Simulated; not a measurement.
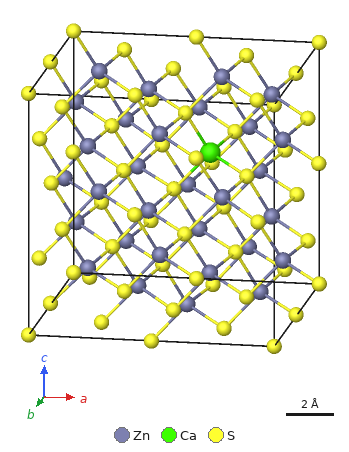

This is the input geometry for a relaxation of a defect cell of composition Zn$_{30}$CaS$_{32}$. Style: ball-and-stick. Shown: the cell of the calculation (origin shifted), from a free direction.

Method: DFT, PBEsol, PAW, plane waves.

Set-up: plane-wave cutoff 420 eV; k-point mesh 1 × 1 × 1; mesh shifted by (0.25, 0.25, 0.25); no spin polarisation; atoms relaxed in a fixed cell; force threshold 0.03 eV/Å; at most 80 steps.

```
CELL_PARAMETERS angstrom
10.71254 0.00000 0.00000
0.00000 10.71254 0.00000
0.00000 0.00000 10.71254
ATOMIC_POSITIONS crystal
Zn 0.99883 0.00210 0.49961
Zn 0.00184 0.50095 0.99890
Zn 0.00225 0.50071 0.50291
Zn 0.49810 0.00132 0.00185
Zn 0.50099 0.00015 0.49671
Zn 0.49823 0.49751 0.00114
Zn 0.24984 0.25070 0.99934
Zn 0.24831 0.24862 0.49960
Zn 0.25189 0.74882 0.00100
Zn 0.25103 0.75348 0.49701
Zn 0.75023 0.24965 0.99976
Zn 0.75040 0.25217 0.49967
Zn 0.74959 0.74903 0.99912
Zn 0.74784 0.74946 0.50120
Zn 0.24943 0.99995 0.25229
Zn 0.24797 0.99808 0.75375
Zn 0.24957 0.50225 0.24836
Zn 0.25009 0.50022 0.75100
Zn 0.74846 0.00140 0.25061
Zn 0.75175 0.99901 0.74760
Zn 0.75021 0.49801 0.24649
Zn 0.75083 0.49784 0.75153
Zn 0.00104 0.25174 0.25025
Zn 0.00254 0.24992 0.74869
Zn 0.00090 0.75148 0.25336
Zn 0.99892 0.74978 0.75077
Zn 0.50445 0.25397 0.25101
Zn 0.50177 0.24991 0.74856
Zn 0.50048 0.74831 0.24814
Zn 0.50131 0.74763 0.75096
Ca 0.50007 0.49658 0.49858
S 0.12347 0.12380 0.12687
S 0.12591 0.12815 0.62285
S 0.12514 0.62541 0.12467
S 0.12247 0.62528 0.62482
S 0.62549 0.12463 0.12057
S 0.62252 0.12526 0.62547
S 0.62662 0.62588 0.12596
S 0.62419 0.62537 0.62513
S 0.37369 0.37651 0.12393
S 0.37622 0.37442 0.62513
S 0.37583 0.87660 0.12741
S 0.37397 0.87582 0.62257
S 0.87540 0.37758 0.12053
S 0.87422 0.37369 0.62620
S 0.87204 0.87247 0.12891
S 0.87507 0.87922 0.62545
S 0.37348 0.12482 0.37324
S 0.37488 0.12383 0.87449
S 0.37505 0.62289 0.37510
S 0.37264 0.62389 0.87339
S 0.87355 0.12774 0.37558
S 0.87508 0.12498 0.87620
S 0.87588 0.62426 0.37592
S 0.87246 0.62629 0.87813
S 0.12467 0.37527 0.37531
S 0.12853 0.37900 0.87642
S 0.12587 0.87305 0.37262
S 0.12625 0.87441 0.87591
S 0.62586 0.37303 0.37483
S 0.62430 0.37282 0.87449
S 0.62470 0.87628 0.37729
S 0.62531 0.87552 0.87440
```

**Where does the relaxation end?**

Over 3 geometry steps the energy falls by 2.241 eV per cell of the calculation. The largest force component goes from 2.3 to 0.029 eV/Å. S50 moves most: 0.31 Å along [−1 1 −1]. Largest moves by element: S 0.31 Å, Zn 0.14 Å, Ca 0.03 Å. The cell doesn't change. Some distances before and after: Ca31–S41 2.304 → 2.603 Å, Ca31–S60 2.308 → 2.604 Å, Ca31–S50 2.318 → 2.603 Å, Ca31–S39 2.347 → 2.613 Å. Bond angles that change, for instance: S34–Zn17–S50 110.9° → 102.8°, S41–Zn18–S57 110.0° → 102.5°, Zn17–S50–Ca31 110.2° → 102.7°. Cost: 13 s on 1 × NVIDIA H100 80GB HBM3 with 4 threads of AMD EPYC 7R13 Processor, peak memory 1.3 GiB.

History of the run:

| step | E − E(0), meV/atom | largest force component, eV/Å |
| --- | --- | --- |
| 0 | 0.00 | 2.2701 |
| 1 | -30.16 | 0.6233 |
| 2 | -35.39 | 0.0803 |
| 3 | -35.57 | 0.0293 |

The end point in the same view:

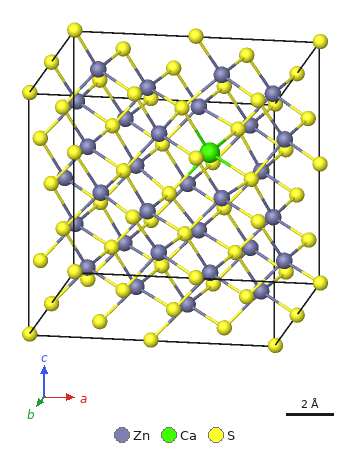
